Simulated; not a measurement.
# MgSe5: the cost of one run

Computed with an electronic-structure code (DFT PBE, scalar-relativistic, plane waves, PAW, unless a step's input says otherwise).

**1. The starting structure**

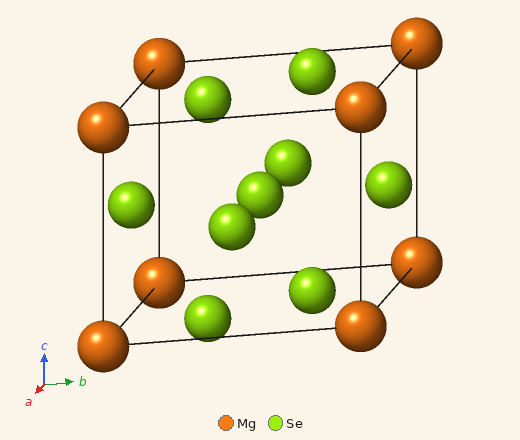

Start, viewed slightly off an axis; magnesium orange, selenium green. Atoms on the faces are drawn again on the opposite ones.

As a file:

```
CELL_PARAMETERS angstrom
6.11932 0.00000 0.00000
-3.05966 5.29949 0.00000
0.00000 0.00000 5.09864
ATOMIC_POSITIONS crystal
Mg 0.00000 0.00000 0.00000
Se 0.50000 0.00000 0.50000
Se 0.50000 0.50000 0.50000
Se 0.00000 0.50000 0.50000
Se 0.33333 0.66667 0.00000
Se 0.66667 0.33333 0.00000
```

Recipe of the guess: species swapped into a database cell of GdRh5 (P6/mmm, No. 191), with Mg on the Gd sites and Se on the Rh sites. Its size is a rough estimate.

**2. Probe: one point on a coarse mesh**

Contents of input.yaml:

```yaml
crystal:
  lattice:
    - [6.1193189, 0.0, 0.0]
    - [-3.05965945, 5.29948562, 0.0]
    - [0.0, 0.0, 5.09864316]
  atoms:
    - { symbol: Mg, position: [0.0, 0.0, 0.0] }
    - { symbol: Se, position: [0.5, 0.0, 0.5] }
    - { symbol: Se, position: [0.5, 0.5, 0.5] }
    - { symbol: Se, position: [0.0, 0.5, 0.5] }
    - { symbol: Se, position: [0.33333333, 0.66666667, 0.0] }
    - { symbol: Se, position: [0.66666667, 0.33333333, 0.0] }
basis:
  ecutwfc: 420
kpoints:
  mp_grid: { grid: [3, 3, 4] }
hamiltonian:
  xc: pbe
scf:
  occupations: { method: gaussian, width: 0.1 }
  lower_state_search: "off"
output:
  forces: true
  stress: true
  eigenvalues: true
```

Run with:

```
$ dft run input.yaml --threads 1 --pin off --max-ram 2560MiB --backend cpu --events-out ev --progress --plain --runs-dir out
```

**Question.** How long does this run take on 1 thread of Intel Xeon at 2.70GHz, shared host, and how much memory does it need?

About 5.1 s, with a peak of 0.44 GiB.
